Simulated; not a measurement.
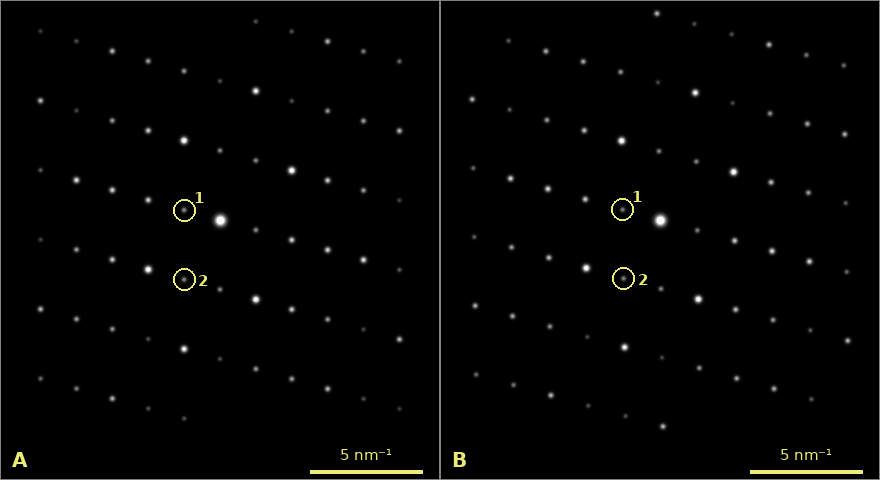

Kinematic electron diffraction patterns (120 kV, B = 0.5 Å², same scale) along [101] of the run's own cell, for the start and the end of one relaxation of Tl2Ru with the program, DFT PBE, scalar-relativistic, plane waves, PAW. k mesh 20×20×20. The start is a generated model structure, and the relaxation ends in the nearest stationary point of its symmetry, not necessarily the ground state. Spot 1 is -1 -1 1 and spot 2 is 0 -1 0 in both.

Start structure:

```yaml
crystal:
  lattice:
    - [-1.69548, 1.69548, 5.77640]
    - [1.69548, -1.69548, 5.77640]
    - [1.69548, 1.69548, -5.77640]
  atoms:
    - { symbol: Tl, position: [0.63943, 0.63943, 0.00000] }
    - { symbol: Tl, position: [0.36057, 0.36057, 0.00000] }
    - { symbol: Ru, position: [0.00000, 0.00000, 0.00000] }
```

### Which pattern belongs to the start structure, and which to the relaxed one?

B is the start: its cell gives d(1) = 5.776 Å, d(2) = 3.254 Å and an angle of 73.6°. A is the relaxed structure, with d(1) = 6.012 Å (+4.1 %), d(2) = 3.223 Å (-1.0 %) and 74.5°.

### Summarise the relaxation behind the change.

The volume changed by +1.3 % to 22.43 Å³ an atom; with the mean shift removed, the atoms moved by up to 0.03 Å relative to the cell; the space group stayed I4/mmm (No. 139); the free energy fell by 1.7 meV an atom. Relaxed cell: a = 6.461 Å, b = 6.461 Å, c = 6.461 Å, α = 149.99°, β = 149.99°, γ = 42.95°.

Timing: the PBE cell relaxation behind this (3 atoms in its input) took 6.1 min (wall time) on one thread of Intel Xeon Platinum 8375C (Ice Lake), with a peak memory of 1.1 GiB. Command: `dft run input.yaml --threads 1 --pin off --max-ram 2560MiB --backend cpu --events-out ev --progress --plain --runs-dir out`. The host was shared with other jobs. The program was a development build.
